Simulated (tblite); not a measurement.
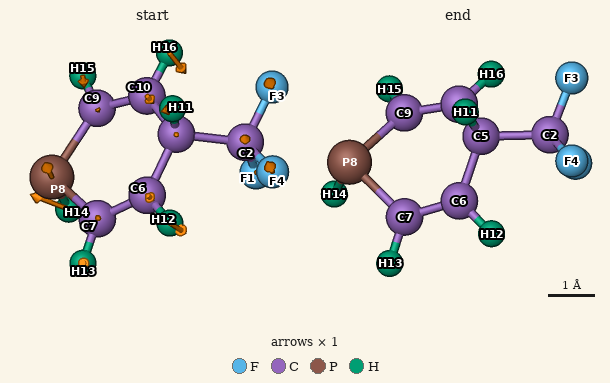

The structure of C₆H₆F₃P before (left) and after (right) a relaxation, at one scale. The orange arrows give the displacements, at their true length.

Style: ball-and-stick. Shown at a tilt.

The calculation used GFN2-xTB geometry optimisation, gas phase (tblite 0.8.0). 

> Summarise the run.

Over 68 geometry steps the energy falls by 6.14 kcal/mol. The atom that moves furthest after the best rigid fit is H14 (1.08 Å). Largest moves by element: H 1.08 Å, P 0.65 Å, F 0.53 Å, C 0.34 Å. Some distances before and after: C2–C5 1.556 → 1.522 Å, C9–C10 1.348 → 1.325 Å, P8–H14 1.424 → 1.402 Å, C7–P8 1.836 → 1.815 Å. Bond angles that change, for instance: C7–P8–C9 102.0° → 95.5°, C5–C10–C9 128.4° → 122.4°, C9–C10–H16 116.8° → 121.6°. Among other motions, torsion angles change about C5–C10 by about 35°, C5–C6 by about 35°, C7–P8 by about 25°.

Run time: the GFN2-xTB geometry optimisation behind this (16 atoms in its input) took 0.42 s of wall time on one thread of Arm Neoverse V2, with a peak memory of 0.18 GiB. The host was shared, so the time is rough.
